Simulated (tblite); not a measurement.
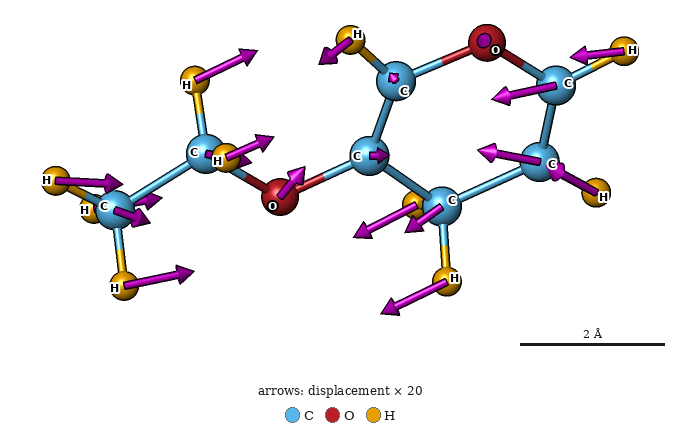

This is a relaxation of C$_{7}$H$_{10}$O$_{2}$. The starting structure is drawn; purple arrows show the displacements, 20 times their true length. The two geometries are superimposed by the best rigid fit.

A ball-and-stick model, seen from a free direction.

Computed with GFN2-xTB geometry optimisation, gas phase in tblite 0.8.0. 

What happened in the run?

The atom that moves furthest after the best rigid fit is an H atom (0.053 Å). Largest moves by element: H 0.053 Å, C 0.048 Å, O 0.031 Å. Near-neighbour distances that change, for instance: C–O 1.448 → 1.412 Å, C–O 1.379 → 1.356 Å, C–H 1.077 → 1.099 Å, C–C 1.342 → 1.324 Å. Bond angles that change, for instance: C–C–C 112.4° → 109.4°, C–C–C 120.0° → 122.5°, H–C–H 110.7° → 108.4°. After 23 geometry steps the energy has fallen by 0.099 eV. The run took 0.13 s on 1 thread of Arm Neoverse V2, on a shared host.
